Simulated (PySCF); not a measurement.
# N₂: geometry relaxation

- system: N₂ (nitrogen molecule), SMILES N#N
- method: PBE0-D3(BJ)/def2-SVP geometry optimisation, gas phase (PySCF 2.14.0)

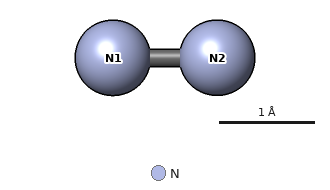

**Figure 1.** The starting structure (ball-and-stick view, seen on its broad side; atoms are numbered from 1 in the order of the input). Bond lengths as drawn: N–N 1.10 Å.

Input:
```
{"job": {"xc": "PBE0", "basis": "def2-SVP", "d3": "d3bj", "grid": 1, "kind": "geom"}, "charge": 0, "multiplicity": 1}
N      0.551756    -0.005864    -0.005586
N     -0.546243     0.008401    -0.022711
```

The first line tells a small driver script what to run in PySCF; the rest is the geometry in Å.

Launched with:
```bash
OMP_NUM_THREADS=1 python <driver script> task.json out
```

The program's output:
```
step   0  E = -109.31546710  max force = 0.001495
step   1  E = -109.31547711  max force = 0.000069
optimisation converged
```

Trajectory as extended XYZ (Å, eV, eV/Å), 2 frames, from step=0 to step=1:
```
2
Properties=species:S:1:pos:R:3:forces:R:3 step=0 energy=-2974.62537
N     0.5518   -0.0059   -0.0056   -0.0769   0.0005  -0.0006
N    -0.5462    0.0084   -0.0227    0.0769  -0.0005   0.0006
2
Properties=species:S:1:pos:R:3:forces:R:3 step=1 energy=-2974.62565
N    -0.5405    0.0517   -0.0739    0.0036   0.0012   0.0002
N     0.5460   -0.0491    0.0456   -0.0036  -0.0012  -0.0002
```

Summary:

- outcome: converged
- total energy: −109.315477 hartree
- dipole moment: 0.00 D
- point group: Dinfh
- hardware: 1 CPU thread, shared host
- wall time: 0.51 s
- peak memory: 0.23 GiB

Hardware: one thread of Arm Neoverse V1. The machine was shared with other jobs.
